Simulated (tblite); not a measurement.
**Run report: C7H9PSi, geometry relaxation**

C7H9PSi, computed with GFN2-xTB geometry optimisation, gas phase (tblite 0.8.0).

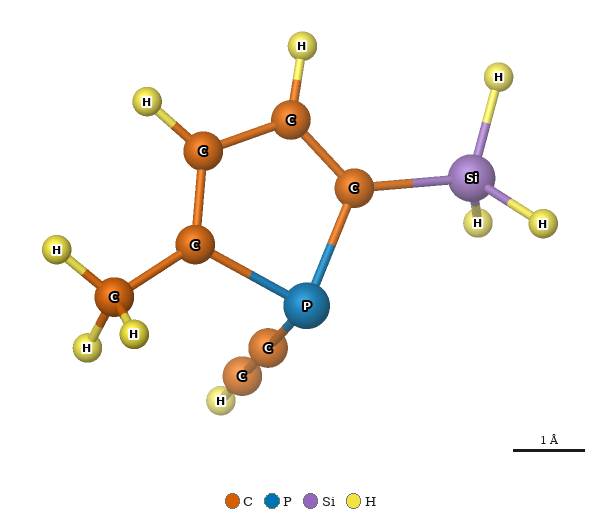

The structure as given in the input (ball-and-stick view, seen at a tilt).

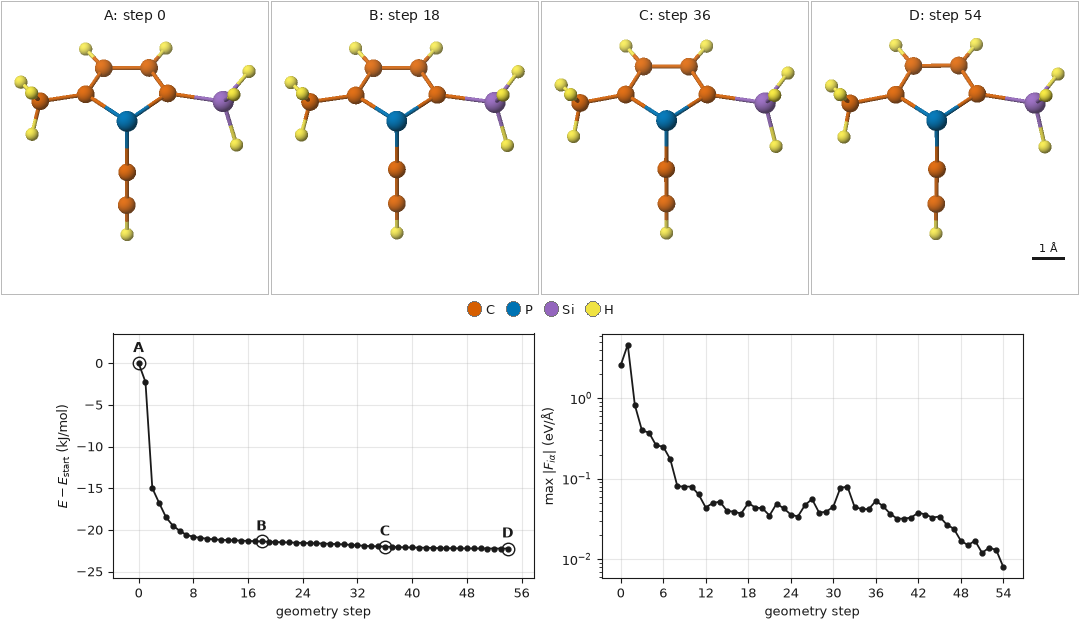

Frames of the relaxation (ball-and-stick view, seen on its broad side) above the curves, on which the letters mark them (steps are counted from 0).

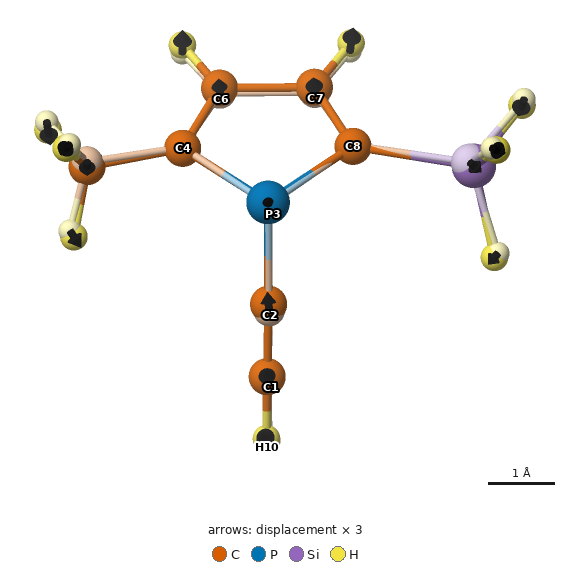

Start (faint) and end (solid) with the displacements as black arrows, magnified 3 times (ball-and-stick view, seen on its broad side). The two geometries are laid on each other by the best rigid fit. H15 moves most after the best rigid fit: 0.19 Å. Largest moves by element: H 0.19 Å, C 0.12 Å, Si 0.09 Å, P 0.05 Å. Among the contacts that change: C2–P3 1.852 → 1.762 Å, C8–Si9 1.808 → 1.875 Å, P3–C8 1.877 → 1.829 Å, P3–C4 1.872 → 1.832 Å. Among the angles that change: C1–C2–P3 178.9° → 175.0°, C8–Si9–H18 110.6° → 108.1°, P3–C8–Si9 120.6° → 123.1°. Over 54 geometry steps the energy falls by 22.2 kJ/mol. The largest force component goes from 2.6 to 0.008 eV/Å. (Atoms are counted from 1 in the order of the input.)

These pictures come from the run below.

**The input**
```
{"job": {"kind": "relax", "xc": "GFN2-xTB", "basis": "xTB"}, "charge": 0, "multiplicity": 1}
C      0.144400     3.006700    -0.443600
C      0.111200     1.990800     0.174300
P      0.090400     0.416500     1.149100
C      1.384700    -0.511100     0.165800
C      2.837100    -0.304900     0.404600
C      0.797300    -1.367800    -0.690000
C     -0.642400    -1.354500    -0.700100
C     -1.219700    -0.494800     0.161100
Si    -2.976300    -0.192800     0.462400
H      0.148400     3.915000    -0.996500
H      3.103600    -0.524000     1.434000
H      3.111600     0.729700     0.179900
H      3.435800    -0.951000    -0.236700
H      1.358300    -2.019400    -1.355700
H     -1.188300    -2.003600    -1.367400
H     -3.315300    -0.337500     1.914400
H     -3.375300     1.177500     0.027600
H     -3.814300    -1.168400    -0.294900
```

The first line tells a small driver script what to run in tblite; the rest is the geometry in Å.

Run as:
```bash
OMP_NUM_THREADS=1 python <driver script> task.json out
```

**Log**
```
step      E/eV     max force
  0    -644.74705    2.871
  1    -644.77047    5.441
  2    -644.90243    0.959
  3    -644.92092    0.472
  4    -644.93859    0.378
  5    -644.94911    0.306
  6    -644.95541    0.317
  7    -644.96069    0.194
  8    -644.96295    0.117
  9    -644.96429    0.080
 10    -644.96537    0.084
 11    -644.96620    0.067
 12    -644.96669    0.050
 13    -644.96706    0.053
 14    -644.96742    0.060
 15    -644.96777    0.056
 16    -644.96810    0.051
 17    -644.96843    0.052
 18    -644.96877    0.053
 19    -644.96912    0.050
 20    -644.96944    0.045
 21    -644.96975    0.047
 22    -644.97004    0.055
 23    -644.97033    0.046
 24    -644.97060    0.037
 25    -644.97085    0.034
 26    -644.97110    0.049
 27    -644.97139    0.057
 28    -644.97171    0.045
 29    -644.97206    0.046
 30    -644.97246    0.052
 31    -644.97299    0.077
 32    -644.97362    0.083
 33    -644.97421    0.055
 34    -644.97463    0.043
 35    -644.97491    0.045
 36    -644.97517    0.054
 37    -644.97549    0.050
 38    -644.97583    0.040
 39    -644.97610    0.038
 40    -644.97628    0.038
 41    -644.97644    0.035
 42    -644.97662    0.039
 43    -644.97683    0.037
 44    -644.97702    0.045
 45    -644.97717    0.045
 46    -644.97727    0.032
 47    -644.97735    0.025
 48    -644.97742    0.022
 49    -644.97748    0.022
 50    -644.97751    0.017
 51    -644.97754    0.014
 52    -644.97757    0.015
 53    -644.97760    0.014
 54    -644.97761    0.010
```

**Trajectory as extended XYZ (Å, eV, eV/Å), 12 of the 55 frames kept, from step=0 to step=54**
```
18
Properties=species:S:1:pos:R:3:forces:R:3 step=0 energy=-644.74705
C     0.1444    3.0067   -0.4436    0.0010   1.3870  -0.8190
C     0.1112    1.9908    0.1743   -0.0500  -2.5600   1.2990
P     0.0904    0.4165    1.1491    0.0300   0.4790  -1.3130
C     1.3847   -0.5111    0.1658   -0.4630   0.3560   0.1680
C     2.8371   -0.3049    0.4046    0.1270   0.0340  -0.3310
C     0.7973   -1.3678   -0.6900    0.3250  -0.0330  -0.0820
C    -0.6424   -1.3545   -0.7001    0.2140   0.1020   0.1860
C    -1.2197   -0.4948    0.1611    1.7540   0.2670  -0.0220
Si   -2.9763   -0.1928    0.4624   -2.3120   0.3250   0.3500
H     0.1484    3.9150   -0.9965    0.0200  -0.3550   0.2470
H     3.1036   -0.5240    1.4340   -0.0490   0.0820   0.1550
H     3.1116    0.7297    0.1799   -0.0460  -0.0520   0.1440
H     3.4358   -0.9510   -0.2367   -0.0500  -0.0540  -0.0600
H     1.3583   -2.0194   -1.3557   -0.1090   0.0870   0.1660
H    -1.1883   -2.0036   -1.3674   -0.0790  -0.0060   0.0570
H    -3.3153   -0.3375    1.9144    0.2020   0.0490  -0.4540
H    -3.3753    1.1775    0.0276    0.1810  -0.3420   0.1280
H    -3.8143   -1.1684   -0.2949    0.3030   0.2340   0.1790
18
Properties=species:S:1:pos:R:3:forces:R:3 step=5 energy=-644.94911
C     0.1397    2.9830   -0.4275   -0.0120  -0.1190   0.0710
C     0.1126    1.9390    0.1695    0.0190  -0.1570  -0.1320
P     0.0982    0.4329    1.0905   -0.0820  -0.1920   0.2030
C     1.3833   -0.4870    0.1562    0.0090   0.0780  -0.0850
C     2.8389   -0.3023    0.3962    0.0720   0.0670  -0.0680
C     0.8110   -1.3625   -0.6877   -0.1090  -0.0500  -0.0740
C    -0.6304   -1.3461   -0.6869   -0.0570   0.0770   0.0150
C    -1.2092   -0.4602    0.1533    0.2600   0.0460  -0.1540
Si   -3.0316   -0.1838    0.4687   -0.0550   0.0380  -0.0460
H     0.1502    3.8805   -0.9698    0.0060   0.0940  -0.0070
H     3.0952   -0.5144    1.4342   -0.0490   0.0130   0.0160
H     3.1126    0.7319    0.1906    0.0760   0.0520   0.0230
H     3.4288   -0.9569   -0.2449   -0.0440   0.0150  -0.0090
H     1.3621   -2.0216   -1.3452   -0.0080  -0.0070   0.1070
H    -1.1892   -1.9968   -1.3483    0.0140   0.0160   0.1370
H    -3.3064   -0.3349    1.8982    0.0120   0.0000   0.0390
H    -3.3708    1.1699    0.0333   -0.0460   0.0770   0.0020
H    -3.8037   -1.1645   -0.2919   -0.0050  -0.0470  -0.0380
18
Properties=species:S:1:pos:R:3:forces:R:3 step=10 energy=-644.96537
C     0.1369    2.9658   -0.4177    0.0050  -0.0020  -0.0090
C     0.1165    1.9055    0.1500    0.0130  -0.0090   0.0410
P     0.0978    0.4172    1.1033    0.0040   0.0560  -0.0620
C     1.3842   -0.4755    0.1450   -0.0010  -0.0220   0.0260
C     2.8408   -0.2912    0.3886    0.0160   0.0200  -0.0120
C     0.8089   -1.3598   -0.6897   -0.0070   0.0030   0.0140
C    -0.6301   -1.3380   -0.6879   -0.0380   0.0070   0.0210
C    -1.2041   -0.4412    0.1410    0.0060  -0.0800   0.0170
Si   -3.0333   -0.1766    0.4604   -0.0100   0.0270  -0.0150
H     0.1515    3.8713   -0.9545   -0.0030  -0.0580   0.0450
H     3.0828   -0.5095    1.4300   -0.0170   0.0070  -0.0170
H     3.1291    0.7425    0.1946    0.0210  -0.0070  -0.0120
H     3.4236   -0.9540   -0.2503   -0.0020   0.0490  -0.0030
H     1.3633   -2.0290   -1.3302    0.0010  -0.0230   0.0020
H    -1.1952   -1.9994   -1.3279   -0.0140  -0.0060   0.0060
H    -3.3009   -0.3339    1.8961    0.0250   0.0080  -0.0520
H    -3.3804    1.1820    0.0353   -0.0370   0.0030   0.0090
H    -3.8003   -1.1701   -0.2977    0.0380   0.0270  -0.0010
18
Properties=species:S:1:pos:R:3:forces:R:3 step=15 energy=-644.96777
C     0.1379    2.9589   -0.4156    0.0030   0.0010   0.0070
C     0.1201    1.9000    0.1534   -0.0110   0.0100   0.0100
P     0.0973    0.4149    1.1021    0.0280  -0.0290   0.0390
C     1.3840   -0.4768    0.1444   -0.0050   0.0140  -0.0050
C     2.8411   -0.2853    0.3854   -0.0170  -0.0050  -0.0050
C     0.8067   -1.3625   -0.6878    0.0210  -0.0130   0.0190
C    -0.6328   -1.3419   -0.6851    0.0220  -0.0320   0.0110
C    -1.2046   -0.4486    0.1466   -0.0160   0.0400   0.0010
Si   -3.0323   -0.1683    0.4536    0.0020   0.0030   0.0010
H     0.1513    3.8655   -0.9457    0.0030   0.0190  -0.0080
H     3.0783   -0.5065    1.4268    0.0160   0.0080  -0.0120
H     3.1358    0.7465    0.1919   -0.0360   0.0130   0.0020
H     3.4251   -0.9431   -0.2553    0.0160  -0.0070  -0.0140
H     1.3617   -2.0349   -1.3244   -0.0020  -0.0200  -0.0120
H    -1.2003   -2.0027   -1.3226   -0.0090  -0.0230  -0.0090
H    -3.2939   -0.3313    1.8862   -0.0020   0.0080   0.0180
H    -3.3932    1.1881    0.0369   -0.0110   0.0140  -0.0090
H    -3.7911   -1.1656   -0.3024   -0.0010   0.0000  -0.0350
18
Properties=species:S:1:pos:R:3:forces:R:3 step=20 energy=-644.96944
C     0.1402    2.9548   -0.4110   -0.0020   0.0040   0.0190
C     0.1191    1.8999    0.1658    0.0030   0.0000   0.0070
P     0.1024    0.4081    1.1074   -0.0260   0.0060  -0.0280
C     1.3846   -0.4786    0.1413    0.0040  -0.0430   0.0130
C     2.8408   -0.2814    0.3788    0.0110   0.0100  -0.0060
C     0.8072   -1.3740   -0.6807   -0.0230  -0.0080  -0.0100
C    -0.6332   -1.3534   -0.6745   -0.0100   0.0360  -0.0170
C    -1.2036   -0.4485    0.1482    0.0150  -0.0070  -0.0060
Si   -3.0328   -0.1601    0.4480    0.0120  -0.0110  -0.0020
H     0.1521    3.8636   -0.9391    0.0030  -0.0100   0.0060
H     3.0823   -0.5009    1.4196    0.0120  -0.0070  -0.0060
H     3.1241    0.7542    0.1896   -0.0110   0.0160  -0.0140
H     3.4304   -0.9334   -0.2637   -0.0070   0.0130  -0.0040
H     1.3590   -2.0461   -1.3220   -0.0080  -0.0020   0.0260
H    -1.2027   -2.0104   -1.3171    0.0170  -0.0010   0.0390
H    -3.2893   -0.3253    1.8827   -0.0160   0.0050  -0.0110
H    -3.4076    1.1959    0.0350    0.0220  -0.0210  -0.0010
H    -3.7816   -1.1583   -0.3200    0.0020   0.0200  -0.0030
18
Properties=species:S:1:pos:R:3:forces:R:3 step=25 energy=-644.97085
C     0.1415    2.9539   -0.3998    0.0000   0.0080   0.0060
C     0.1199    1.8994    0.1773    0.0200  -0.0060  -0.0100
P     0.1029    0.4021    1.1082    0.0120   0.0200   0.0190
C     1.3850   -0.4887    0.1443   -0.0030   0.0340   0.0010
C     2.8408   -0.2758    0.3720   -0.0030  -0.0060   0.0040
C     0.8050   -1.3843   -0.6754    0.0160   0.0130   0.0070
C    -0.6341   -1.3554   -0.6711   -0.0010  -0.0290   0.0130
C    -1.2021   -0.4464    0.1476   -0.0050  -0.0120  -0.0050
Si   -3.0300   -0.1566    0.4431   -0.0160   0.0010  -0.0010
H     0.1540    3.8605   -0.9315    0.0010   0.0010   0.0120
H     3.0918   -0.4971    1.4100    0.0160   0.0110  -0.0010
H     3.1078    0.7649    0.1826   -0.0060  -0.0200  -0.0030
H     3.4340   -0.9201   -0.2748   -0.0070   0.0190  -0.0170
H     1.3546   -2.0606   -1.3128    0.0030  -0.0160   0.0050
H    -1.2031   -2.0213   -1.3018   -0.0240  -0.0130  -0.0170
H    -3.2922   -0.3187    1.8764   -0.0180  -0.0110  -0.0030
H    -3.4106    1.1967    0.0320    0.0280   0.0150  -0.0090
H    -3.7741   -1.1464   -0.3379   -0.0120  -0.0100   0.0010
18
Properties=species:S:1:pos:R:3:forces:R:3 step=29 energy=-644.97206
C     0.1430    2.9560   -0.3867    0.0080  -0.0020  -0.0050
C     0.1280    1.8975    0.1835   -0.0030   0.0040  -0.0040
P     0.1032    0.3992    1.1119   -0.0080   0.0010  -0.0280
C     1.3840   -0.4906    0.1467    0.0010  -0.0390   0.0010
C     2.8399   -0.2718    0.3670    0.0040   0.0210  -0.0240
C     0.8049   -1.3905   -0.6693   -0.0230  -0.0350   0.0140
C    -0.6351   -1.3645   -0.6646   -0.0080  -0.0020   0.0190
C    -1.2023   -0.4486    0.1476    0.0070  -0.0130   0.0230
Si   -3.0305   -0.1541    0.4375    0.0000   0.0010  -0.0110
H     0.1560    3.8605   -0.9214    0.0010   0.0110   0.0160
H     3.1067   -0.4910    1.4020   -0.0080   0.0000  -0.0250
H     3.0922    0.7707    0.1744    0.0220   0.0370   0.0150
H     3.4343   -0.9025   -0.2917   -0.0140  -0.0200   0.0000
H     1.3512   -2.0769   -1.3000    0.0130   0.0240   0.0100
H    -1.2086   -2.0334   -1.2906    0.0240   0.0150   0.0040
H    -3.3026   -0.3168    1.8684   -0.0180  -0.0150   0.0020
H    -3.4011    1.2013    0.0260    0.0220   0.0250  -0.0100
H    -3.7722   -1.1380   -0.3525   -0.0200  -0.0150   0.0020
18
Properties=species:S:1:pos:R:3:forces:R:3 step=34 energy=-644.97463
C     0.1502    2.9608   -0.3622    0.0100  -0.0020  -0.0190
C     0.1434    1.8939    0.1921   -0.0420  -0.0060  -0.0070
P     0.1036    0.3920    1.1131    0.0060   0.0090   0.0300
C     1.3824   -0.5040    0.1536    0.0030   0.0370  -0.0020
C     2.8382   -0.2553    0.3464   -0.0020  -0.0070  -0.0030
C     0.8005   -1.4166   -0.6466    0.0290   0.0060   0.0180
C    -0.6390   -1.3872   -0.6414    0.0150  -0.0030   0.0080
C    -1.2045   -0.4584    0.1575   -0.0050  -0.0030  -0.0040
Si   -3.0346   -0.1476    0.4218   -0.0010   0.0010   0.0040
H     0.1615    3.8685   -0.8914    0.0090   0.0160   0.0190
H     3.1343   -0.4779    1.3725   -0.0220  -0.0140  -0.0080
H     3.0676    0.7955    0.1625   -0.0060  -0.0220  -0.0120
H     3.4284   -0.8720   -0.3293    0.0010   0.0070  -0.0060
H     1.3508   -2.1047   -1.2704   -0.0020  -0.0100  -0.0180
H    -1.2128   -2.0555   -1.2665    0.0070  -0.0160   0.0090
H    -3.3346   -0.3201    1.8479   -0.0100   0.0050  -0.0300
H    -3.3673    1.2199    0.0090    0.0080  -0.0290   0.0070
H    -3.7769   -1.1250   -0.3803    0.0040   0.0300   0.0150
18
Properties=species:S:1:pos:R:3:forces:R:3 step=39 energy=-644.97610
C     0.1578    2.9614   -0.3530   -0.0080   0.0030   0.0060
C     0.1361    1.8917    0.1958   -0.0210   0.0100   0.0000
P     0.1035    0.3909    1.1183    0.0040  -0.0200  -0.0320
C     1.3818   -0.5040    0.1556   -0.0010  -0.0110  -0.0090
C     2.8369   -0.2468    0.3324   -0.0020   0.0000   0.0040
C     0.8030   -1.4311   -0.6298   -0.0160   0.0180  -0.0270
C    -0.6365   -1.4028   -0.6240   -0.0020  -0.0090  -0.0010
C    -1.2031   -0.4663    0.1647    0.0020  -0.0070   0.0220
Si   -3.0330   -0.1441    0.4125    0.0120  -0.0030   0.0040
H     0.1688    3.8783   -0.8658    0.0130   0.0080  -0.0020
H     3.1438   -0.4756    1.3533    0.0070  -0.0030   0.0090
H     3.0523    0.8065    0.1511    0.0200   0.0100   0.0040
H     3.4250   -0.8522   -0.3549   -0.0040  -0.0070  -0.0040
H     1.3495   -2.1219   -1.2554    0.0060   0.0150   0.0190
H    -1.2099   -2.0742   -1.2463    0.0060  -0.0190   0.0140
H    -3.3587   -0.3203    1.8297   -0.0050   0.0050   0.0250
H    -3.3457    1.2254   -0.0001   -0.0040   0.0190  -0.0050
H    -3.7803   -1.1085   -0.3955   -0.0090  -0.0080  -0.0250
18
Properties=species:S:1:pos:R:3:forces:R:3 step=44 energy=-644.97702
C     0.1590    2.9641   -0.3482   -0.0080   0.0100   0.0130
C     0.1223    1.8926    0.1965    0.0110   0.0030  -0.0010
P     0.1046    0.3885    1.1150   -0.0270   0.0330   0.0140
C     1.3822   -0.5020    0.1520   -0.0020   0.0180  -0.0120
C     2.8373   -0.2428    0.3260    0.0090   0.0010  -0.0090
C     0.8027   -1.4323   -0.6289    0.0080  -0.0170   0.0150
C    -0.6363   -1.4128   -0.6154   -0.0050   0.0010  -0.0030
C    -1.2035   -0.4759    0.1731   -0.0050  -0.0150  -0.0180
Si   -3.0333   -0.1431    0.4100   -0.0190  -0.0010   0.0020
H     0.1780    3.8862   -0.8525    0.0020  -0.0110  -0.0010
H     3.1482   -0.4767    1.3452    0.0010   0.0010  -0.0130
H     3.0530    0.8115    0.1477    0.0090  -0.0080   0.0120
H     3.4216   -0.8453   -0.3675    0.0050  -0.0040   0.0090
H     1.3528   -2.1266   -1.2459    0.0060  -0.0050  -0.0210
H    -1.2069   -2.0923   -1.2312   -0.0070  -0.0120   0.0090
H    -3.3720   -0.3180    1.8260    0.0030   0.0060  -0.0050
H    -3.3352    1.2305   -0.0046    0.0070  -0.0140   0.0080
H    -3.7831   -1.0994   -0.4089    0.0130   0.0120   0.0010
18
Properties=species:S:1:pos:R:3:forces:R:3 step=49 energy=-644.97748
C     0.1581    2.9687   -0.3402    0.0000   0.0070   0.0030
C     0.1183    1.8938    0.1972    0.0030   0.0040  -0.0010
P     0.1001    0.3898    1.1137    0.0150  -0.0140  -0.0070
C     1.3810   -0.4986    0.1491    0.0020  -0.0040   0.0080
C     2.8373   -0.2395    0.3199   -0.0050   0.0010   0.0040
C     0.8034   -1.4370   -0.6243   -0.0010   0.0060   0.0000
C    -0.6361   -1.4211   -0.6097    0.0020  -0.0110   0.0080
C    -1.2054   -0.4822    0.1747   -0.0020   0.0110  -0.0070
Si   -3.0348   -0.1430    0.4081    0.0040  -0.0010  -0.0020
H     0.1838    3.8899   -0.8448   -0.0040   0.0090  -0.0060
H     3.1524   -0.4767    1.3367   -0.0100  -0.0070   0.0040
H     3.0541    0.8151    0.1471    0.0030   0.0000  -0.0050
H     3.4209   -0.8407   -0.3754   -0.0050   0.0030  -0.0020
H     1.3547   -2.1306   -1.2422   -0.0050   0.0070   0.0010
H    -1.2068   -2.1067   -1.2186    0.0010  -0.0090   0.0020
H    -3.3807   -0.3153    1.8224    0.0030  -0.0010  -0.0040
H    -3.3261    1.2321   -0.0062    0.0010   0.0020   0.0050
H    -3.7829   -1.0919   -0.4192   -0.0010  -0.0030  -0.0010
18
Properties=species:S:1:pos:R:3:forces:R:3 step=54 energy=-644.97761
C     0.1577    2.9722   -0.3369    0.0020   0.0010  -0.0030
C     0.1187    1.8956    0.1975    0.0050   0.0030   0.0000
P     0.1004    0.3898    1.1119   -0.0070   0.0070  -0.0020
C     1.3809   -0.4983    0.1487   -0.0040   0.0010  -0.0070
C     2.8369   -0.2386    0.3188   -0.0020  -0.0040  -0.0010
C     0.8032   -1.4381   -0.6228   -0.0010  -0.0050  -0.0020
C    -0.6362   -1.4255   -0.6064    0.0020   0.0070  -0.0060
C    -1.2054   -0.4822    0.1731    0.0030  -0.0010   0.0060
Si   -3.0345   -0.1432    0.4067    0.0030   0.0020  -0.0030
H     0.1841    3.8925   -0.8436   -0.0060   0.0030   0.0040
H     3.1508   -0.4786    1.3353    0.0000   0.0000   0.0020
H     3.0552    0.8158    0.1463   -0.0040  -0.0010   0.0040
H     3.4193   -0.8390   -0.3779    0.0020  -0.0040  -0.0010
H     1.3544   -2.1303   -1.2419    0.0030  -0.0050   0.0000
H    -1.2062   -2.1136   -1.2135    0.0040  -0.0020   0.0080
H    -3.3820   -0.3148    1.8203    0.0030  -0.0050   0.0010
H    -3.3234    1.2331   -0.0047   -0.0020   0.0060   0.0000
H    -3.7826   -1.0904   -0.4225   -0.0010  -0.0030   0.0000
```

**Results in brief**

```csv
quantity,value
outcome,converged
total energy,−644.9776 eV
hardware,"1 CPU thread, shared host"
peak memory,0.18 GiB
```

The GFN2-xTB geometry optimisation behind this (18 atoms in its input) took 0.49 s of wall time on one thread of Arm Neoverse V1. The machine was shared, so the time is rough.
